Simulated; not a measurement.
# Run report: CsHf3Cd, geometry relaxation (part 1 of 2)

The run: geometry relaxation of CsHf3Cd (5 atoms in the cell). Method and program: DFT PBE, scalar-relativistic, plane waves, PAW, no spin polarisation.

The structure was made by a generator, so it may or may not be a known phase. Figures and captions count atoms from 1; the log counts them from 0 in places.

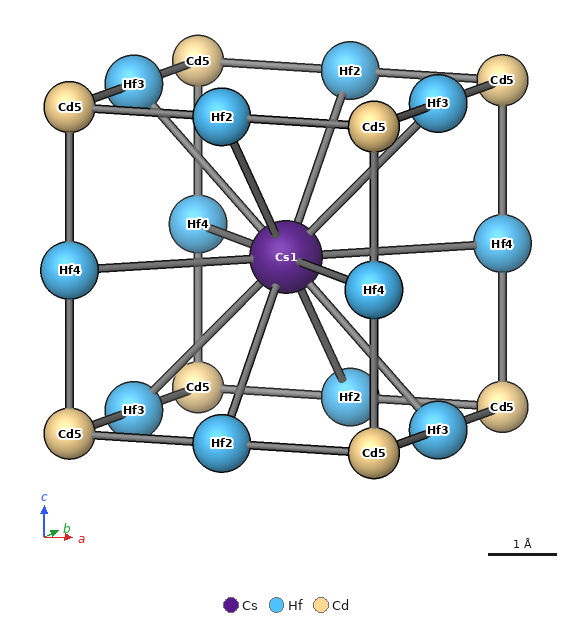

**Figure 1.** The structure as given in the input (ball-and-stick view of the cell of the calculation, seen slightly off an axis; atoms are numbered from 1 in the order of the input). An atom can appear more than once, as a periodic image.

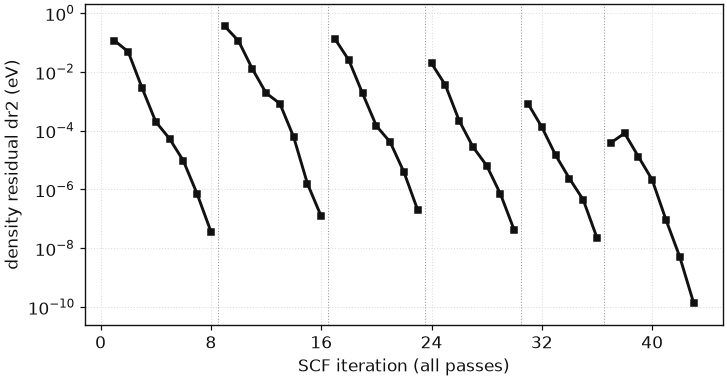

**Figure 2.** Convergence of the self-consistent field: density residual dr2 against the SCF iteration. The dotted lines part the SCF passes of the relaxation: geometry steps, rejected trials and re-solves on a re-selected basis. The 6 passes take 6 to 8 iterations each, 43 in all.

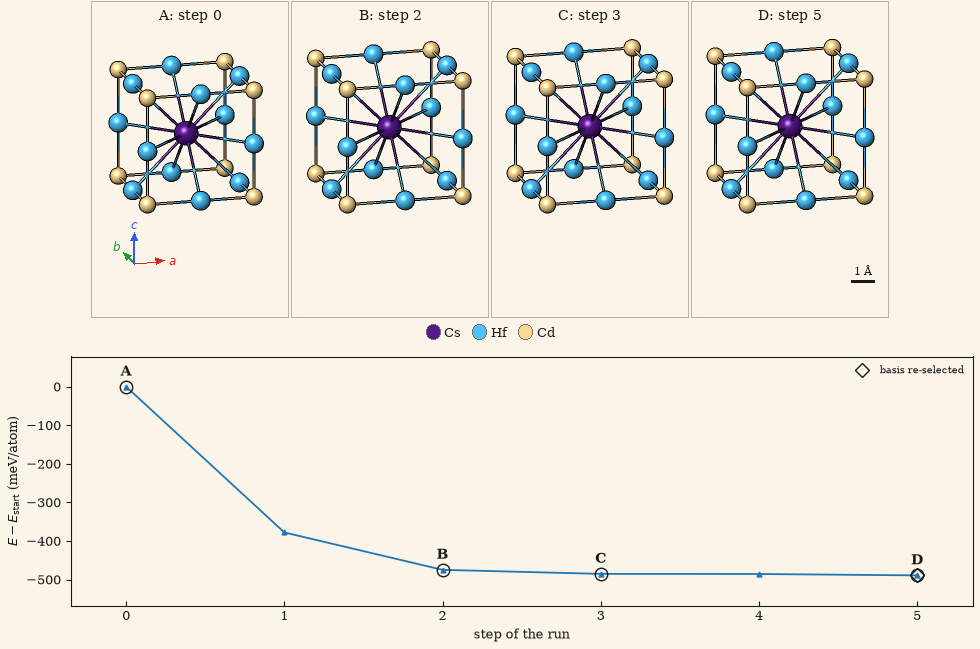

**Figure 3.** Frames of the relaxation (ball-and-stick view of the cell of the calculation, seen slightly off an axis) above the curves, on which the letters mark them (the first geometry is step 0 here and step 1 in the log).

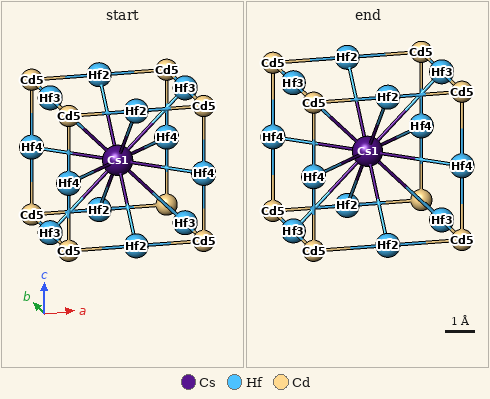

**Figure 4.** Before (left) and after (right) the relaxation, at one scale (ball-and-stick view of the cell of the calculation, seen slightly off an axis). The energy falls by 485 meV per atom in 4 geometry steps. All forces vanish by symmetry, so only the cell relaxes. Pressure: 25.40 GPa at the start and 0.24 GPa at the end. The atoms keep their places relative to the cell (all moves are under 0.005 Å). The volume changes by +32.7 %, with a = b = c 4.926 → 5.413 Å (+9.9 %). Among the contacts that change: Cs1–Hf2 3.483 → 3.827 Å, Hf2–Cd5 2.463 → 2.706 Å. The space group stays Pm-3m (No. 221). A last SCF at the same geometry on a re-selected plane-wave basis shifts the energy by −3.6 meV per atom. (Atoms are counted from 1 in the order of the input.)

These pictures come from the run below.

## The input
```yaml
crystal:
  lattice:
    - [4.92578656, 0.0, 0.0]
    - [0.0, 4.92578656, 0.0]
    - [0.0, 0.0, 4.92578656]
  atoms:
    - { symbol: Cs, position: [0.5, 0.5, 0.5] }
    - { symbol: Hf, position: [0.5, 0.0, 0.0] }
    - { symbol: Hf, position: [0.0, 0.5, 0.0] }
    - { symbol: Hf, position: [0.0, 0.0, 0.5] }
    - { symbol: Cd, position: [0.0, 0.0, 0.0] }
basis:
  ecutwfc: 420
kpoints:
  mp_grid: { grid: [4, 4, 4] }
hamiltonian:
  xc: pbe
scf:
  occupations: { method: gaussian, width: 0.1 }
  lower_state_search: "off"
output:
  forces: true
  stress: true
  eigenvalues: true
relax:
  adjacent_minimum: "off"
  f_tol: 0.04
  max_steps: 70
  cell: { stress_tol: 0.4 }
```

Launched with:
```bash
dft run input.yaml --threads 1 --pin off --max-ram 2560MiB --backend cpu --events-out ev --progress --plain --runs-dir out
```

## The program's output
```
Engine: dft, x86_64-unknown-linux-gnu
Pseudopotentials: kind: paw
Pseudopotential: Cs, paw, valence charge 9, recommended cutoff 420 eV (normal), Cs.paw
Pseudopotential: Hf, paw, valence charge 26, recommended cutoff 420 eV (normal), Hf.paw
Pseudopotential: Cd, paw, valence charge 20, recommended cutoff 420 eV (normal), Cd.paw
Functional definition: PBE
  parameter kappa = 0.804
  parameter beta = 0.06672455060314922
  exchange = pbe_x(kappa = kappa, mu = beta*pi^2/3)
  correlation = pbe_c(beta = beta)
Crystal: 5 atoms, lattice volume = 119.516 Å³
Basis set: ecut = 420 eV, 2325 PW (Γ), exchange–correlation on 72×72×72 points (8 copies of the dense FFT grid, shifted against one another)
Bands: 65, of which v1, the nominal top of the filled ones, is band 54 counted from 1 (53 counted from 0)
Symmetry: 48 space group operations
Space group: Pm-3m (ITA 221), of the structure as read, at distance tolerance 4.9e-5 Å
k-points: 10 of 64
Non-local potential: Cs, projectors of the file, l = 0: 3, l = 1: 2, l = 2: 2, l = 3: 2
Non-local potential: Hf, projectors of the file, l = 0: 3, l = 1: 2, l = 2: 2, l = 3: 3
Non-local potential: Cd, projectors of the file, l = 0: 3, l = 1: 2, l = 2: 2, l = 3: 1
PAW form: soft (Blöchl's): semilocal exchange-correlation on the pseudo side does not see the compensation charge
PAW one-centre angular grid: Cs, 194 points (default); XC on 64 Gauss nodes
PAW one-centre angular grid: Hf, 590 points (default); XC on 64 Gauss nodes
PAW one-centre angular grid: Cd, 590 points (default); XC on 64 Gauss nodes
Initial density: superposition of atomic densities (neutral atoms: chi_scale 0, normalization atom), corrected by the library's trained network
Initial wavefunctions: pseudopotential atomic-orbital guess
Functional: x = pbe(κ = 0.804, μ = 0.2195149727645171), c = pbe(β = 0.06672455060314922)
SCF iter   1: F=—  HF=-61079.351798 eV  |F-HF|=—  |Δ(HF+E_count)|=         —  Δρ=7.45e-3  dr2=1.16e-1  ethr=1.77e-3  ⟨swp⟩=5.5  Hψ=2110  notcnv=0
preconditioner: auto → Kerker (q_TF=auto, 2.678 Å⁻¹)  [metal: Δε(μ)=0.030 eV  Ē_g=16.212 eV  σ=0.100 eV  W_gap=0.17  n_scr=32 (ndim 8)  ℏωp=32.8 eV  f_vac=0.000  D(μ)=6.39/eV (n_scr^D=56)]
SCF iter   2: F=—  HF=-61079.331745 eV  |F-HF|=—  |Δ(HF+E_count)|=   2.01e-2  Δρ=4.29e-3  dr2=4.84e-2  ethr=1.09e-4  ⟨swp⟩=1.0  Hψ=750  notcnv=0
SCF iter   3: F=—  HF=-61079.319830 eV  |F-HF|=—  |Δ(HF+E_count)|=   1.19e-2  Δρ=1.03e-3  dr2=2.89e-3  ethr=4.52e-5  ⟨swp⟩=2.0  Hψ=749  notcnv=0
SCF iter   4: F=—  HF=-61079.319193 eV  |F-HF|=—  |Δ(HF+E_count)|=   6.37e-4  Δρ=3.40e-4  dr2=2.00e-4  ethr=2.70e-6  ⟨swp⟩=2.0  Hψ=986  notcnv=0
SCF iter   5: F=—  HF=-61079.319067 eV  |F-HF|=—  |Δ(HF+E_count)|=   1.26e-4  Δρ=2.26e-4  dr2=5.29e-5  ethr=1.87e-7  ⟨swp⟩=2.2  Hψ=1129  notcnv=0
SCF iter   6: F=—  HF=-61079.319065 eV  |F-HF|=—  |Δ(HF+E_count)|=   2.07e-6  Δρ=8.17e-5  dr2=9.42e-6  ethr=4.94e-8  ⟨swp⟩=2.1  Hψ=1058  notcnv=0
SCF iter   7: F=—  HF=-61079.319063 eV  |F-HF|=—  |Δ(HF+E_count)|=   2.05e-6  Δρ=1.80e-5  dr2=7.00e-7  ethr=8.81e-9  ⟨swp⟩=2.4  Hψ=1088  notcnv=0
SCF iter   8: F=-61079.319063 eV  HF=-61079.319063 eV  |F-HF|=3.39e-8  |Δ(HF+E_count)|=   1.98e-7  Δρ=3.91e-6  dr2=3.65e-8  ethr=9.35e-11  ⟨swp⟩=9.5  Hψ=2932  notcnv=0
SCF 1 converged in 8 iterations: F = -61079.319063 eV  dr2 = 3.65e-8
  greatest PAW one-centre occupation: 1.000 electrons in one spin orbital (limit 2), on the Cd atom at site 4 (counted from 0), in its partial waves of l = 0
relax step   1: F+E_penalty+E_count = -61079.31906279 eV  Δ(F+E_penalty+E_count) = +0.000e0 eV  max|allowed force component| = 2.729e-29 eV/Å  Δτ_max = 0.0000 Å  P = +25.405 GPa  Ω = 119.516 Å³  (8 SCF iters, dr2 threshold 1.00e-7 eV, accepted)
Crystal: 5 atoms, lattice volume = 137.861 Å³
Basis set: ecut = 420 eV, 2721 PW (Γ), exchange–correlation on 72×72×72 points (8 copies of the dense FFT grid, shifted against one another)
Initial density: handed on by an earlier stage of this run
Initial wavefunctions: those handed on with the density
iter 1 solved again at ethr=3.31e-4 eV; its pass at ethr=3.10e-3 eV (dr2=3.54e-1 eV) is discarded
SCF iter   1: F=—  HF=-61081.327522 eV  |F-HF|=—  |Δ(HF+E_count)|=         —  Δρ=1.19e-2  dr2=3.57e-1  ethr=3.31e-4  ⟨swp⟩=1.5  Hψ=3270  notcnv=0
preconditioner: auto → Kerker (q_TF=auto, 2.615 Å⁻¹)  [metal: Δε(μ)=0.045 eV  Ē_g=12.101 eV  σ=0.100 eV  W_gap=0.25  n_scr=32 (ndim 8)  ℏωp=27.4 eV  f_vac=0.000  D(μ)=7.64/eV (n_scr^D=80)]
SCF iter   2: F=—  HF=-61081.248414 eV  |F-HF|=—  |Δ(HF+E_count)|=   7.91e-2  Δρ=6.13e-3  dr2=1.13e-1  ethr=3.31e-4  ⟨swp⟩=2.0  Hψ=874  notcnv=0
SCF iter   3: F=—  HF=-61081.212481 eV  |F-HF|=—  |Δ(HF+E_count)|=   3.59e-2  Δρ=1.86e-3  dr2=1.27e-2  ethr=1.06e-4  ⟨swp⟩=2.0  Hψ=906  notcnv=0
SCF iter   4: F=—  HF=-61081.209732 eV  |F-HF|=—  |Δ(HF+E_count)|=   2.75e-3  Δρ=9.31e-4  dr2=1.90e-3  ethr=1.18e-5  ⟨swp⟩=2.0  Hψ=1135  notcnv=0
SCF iter   5: F=—  HF=-61081.207911 eV  |F-HF|=—  |Δ(HF+E_count)|=   1.82e-3  Δρ=4.94e-4  dr2=8.32e-4  ethr=1.77e-6  ⟨swp⟩=2.0  Hψ=1120  notcnv=0
SCF iter   6: F=—  HF=-61081.207725 eV  |F-HF|=—  |Δ(HF+E_count)|=   1.86e-4  Δρ=1.49e-4  dr2=6.07e-5  ethr=7.77e-7  ⟨swp⟩=2.0  Hψ=1025  notcnv=0
SCF iter   7: F=—  HF=-61081.207803 eV  |F-HF|=—  |Δ(HF+E_count)|=   7.74e-5  Δρ=2.46e-5  dr2=1.56e-6  ethr=5.67e-8  ⟨swp⟩=2.0  Hψ=1045  notcnv=0
SCF iter   8: F=-61081.207800 eV  HF=-61081.207800 eV  |F-HF|=6.39e-8  |Δ(HF+E_count)|=   2.98e-6  Δρ=7.92e-6  dr2=1.20e-7  ethr=4.67e-10  ⟨swp⟩=7.7  Hψ=3270  notcnv=0
SCF 2 converged in 8 iterations: F = -61081.207800 eV  dr2 = 1.20e-7
relax step   2: F+E_penalty+E_count = -61081.20779979 eV  Δ(F+E_penalty+E_count) = -1.889e0 eV  max|allowed force component| = 8.283e-30 eV/Å  Δτ_max = 0.0000 Å  P = +9.394 GPa  Ω = 137.861 Å³  energy of the carried Pulay correction = -4.317e-3 eV  (8 SCF iters, dr2 threshold 5.00e-7 eV, accepted)
Crystal: 5 atoms, lattice volume = 151.464 Å³
Basis set: ecut = 420 eV, 2945 PW (Γ), exchange–correlation on 72×72×72 points (8 copies of the dense FFT grid, shifted against one another)
iter 1 solved again at ethr=1.17e-4 eV; its pass at ethr=3.10e-3 eV (dr2=1.25e-1 eV) is discarded
SCF iter   1: F=—  HF=-61081.734526 eV  |F-HF|=—  |Δ(HF+E_count)|=         —  Δρ=6.99e-3  dr2=1.31e-1  ethr=1.17e-4  ⟨swp⟩=2.0  Hψ=3187  notcnv=0
preconditioner: auto → Resta (q_TF=auto, 2.575 Å⁻¹)  ε∞=5.8  [insulator: Δε(μ)=0.102 eV  Ē_g=11.914 eV  σ=0.100 eV  W_gap=0.52  n_scr=32 (ndim 8)  ℏωp=26.1 eV  f_vac=0.000  D(μ)=7.93/eV (n_scr^D=80)  ε∞_Penn≈5.8]
SCF iter   2: F=—  HF=-61081.700474 eV  |F-HF|=—  |Δ(HF+E_count)|=   3.41e-2  Δρ=2.94e-3  dr2=2.51e-2  ethr=1.17e-4  ⟨swp⟩=2.0  Hψ=845  notcnv=0
SCF iter   3: F=—  HF=-61081.692800 eV  |F-HF|=—  |Δ(HF+E_count)|=   7.67e-3  Δρ=9.38e-4  dr2=1.83e-3  ethr=2.34e-5  ⟨swp⟩=2.0  Hψ=1031  notcnv=0
SCF iter   4: F=—  HF=-61081.692364 eV  |F-HF|=—  |Δ(HF+E_count)|=   4.37e-4  Δρ=2.53e-4  dr2=1.44e-4  ethr=1.71e-6  ⟨swp⟩=2.0  Hψ=1201  notcnv=0
SCF iter   5: F=—  HF=-61081.692333 eV  |F-HF|=—  |Δ(HF+E_count)|=   3.03e-5  Δρ=1.37e-4  dr2=4.05e-5  ethr=1.35e-7  ⟨swp⟩=2.0  Hψ=1145  notcnv=0
SCF iter   6: F=—  HF=-61081.692321 eV  |F-HF|=—  |Δ(HF+E_count)|=   1.23e-5  Δρ=4.14e-5  dr2=3.84e-6  ethr=3.78e-8  ⟨swp⟩=2.0  Hψ=1041  notcnv=0
SCF iter   7: F=-61081.692321 eV  HF=-61081.692321 eV  |F-HF|=3.96e-8  |Δ(HF+E_count)|=   4.07e-8  Δρ=1.14e-5  dr2=1.95e-7  ethr=4.67e-10  ⟨swp⟩=7.1  Hψ=2891  notcnv=0
SCF 3 converged in 7 iterations: F = -61081.692321 eV  dr2 = 1.95e-7
relax step   3: F+E_penalty+E_count = -61081.69232097 eV  Δ(F+E_penalty+E_count) = -4.845e-1 eV  max|allowed force component| = 9.427e-30 eV/Å  Δτ_max = 0.0000 Å  P = +2.581 GPa  Ω = 151.464 Å³  energy of the carried Pulay correction = -7.145e-3 eV  (7 SCF iters, dr2 threshold 5.00e-7 eV, accepted)
Crystal: 5 atoms, lattice volume = 157.341 Å³
Basis set: ecut = 420 eV, 3071 PW (Γ), exchange–correlation on 72×72×72 points (8 copies of the dense FFT grid, shifted against one another)
iter 1 solved again at ethr=1.74e-5 eV; its pass at ethr=3.10e-3 eV (dr2=1.86e-2 eV) is discarded
SCF iter   1: F=—  HF=-61081.751015 eV  |F-HF|=—  |Δ(HF+E_count)|=         —  Δρ=2.64e-3  dr2=1.94e-2  ethr=1.74e-5  ⟨swp⟩=2.0  Hψ=3048  notcnv=0
preconditioner: auto → Resta (q_TF=auto, 2.558 Å⁻¹)  ε∞=5.7  [insulator: Δε(μ)=0.117 eV  Ē_g=11.816 eV  σ=0.100 eV  W_gap=0.57  n_scr=32 (ndim 8)  ℏωp=25.6 eV  f_vac=0.000  D(μ)=8.07/eV (n_scr^D=80)  ε∞_Penn≈5.7]
SCF iter   2: F=—  HF=-61081.745978 eV  |F-HF|=—  |Δ(HF+E_count)|=   5.04e-3  Δρ=1.11e-3  dr2=3.55e-3  ethr=1.74e-5  ⟨swp⟩=2.0  Hψ=779  notcnv=0
SCF iter   3: F=—  HF=-61081.744979 eV  |F-HF|=—  |Δ(HF+E_count)|=   9.99e-4  Δρ=3.61e-4  dr2=2.20e-4  ethr=3.31e-6  ⟨swp⟩=2.0  Hψ=815  notcnv=0
SCF iter   4: F=—  HF=-61081.744946 eV  |F-HF|=—  |Δ(HF+E_count)|=   3.28e-5  Δρ=1.13e-4  dr2=2.79e-5  ethr=2.05e-7  ⟨swp⟩=2.0  Hψ=1197  notcnv=0
SCF iter   5: F=—  HF=-61081.744930 eV  |F-HF|=—  |Δ(HF+E_count)|=   1.58e-5  Δρ=5.40e-5  dr2=6.42e-6  ethr=2.61e-8  ⟨swp⟩=2.0  Hψ=1143  notcnv=0
SCF iter   6: F=—  HF=-61081.744929 eV  |F-HF|=—  |Δ(HF+E_count)|=   1.00e-6  Δρ=1.60e-5  dr2=6.87e-7  ethr=6.00e-9  ⟨swp⟩=2.0  Hψ=1016  notcnv=0
SCF iter   7: F=-61081.744929 eV  HF=-61081.744929 eV  |F-HF|=7.43e-9  |Δ(HF+E_count)|=   1.03e-7  Δρ=5.26e-6  dr2=4.06e-8  ethr=4.67e-10  ⟨swp⟩=5.7  Hψ=2602  notcnv=0
SCF 4 converged in 7 iterations: F = -61081.744929 eV  dr2 = 4.06e-8
relax step   4: F+E_penalty+E_count = -61081.74492926 eV  Δ(F+E_penalty+E_count) = -5.261e-2 eV  max|allowed force component| = 1.475e-29 eV/Å  Δτ_max = 0.0000 Å  P = +0.410 GPa  Ω = 157.341 Å³  energy of the carried Pulay correction = -8.281e-3 eV  (7 SCF iters, dr2 threshold 5.00e-7 eV, accepted)
Crystal: 5 atoms, lattice volume = 158.583 Å³
iter 1 solved again at ethr=7.49e-7 eV; its pass at ethr=3.10e-3 eV (dr2=8.01e-4 eV) is discarded
```

Time and hardware: the PBE cell relaxation behind this (5 atoms in its input) needed 18 s on one thread of Intel Xeon 6975P-C (Granite Rapids), with a peak memory of 0.55 GiB. The host was shared with other jobs. The program was a development build.
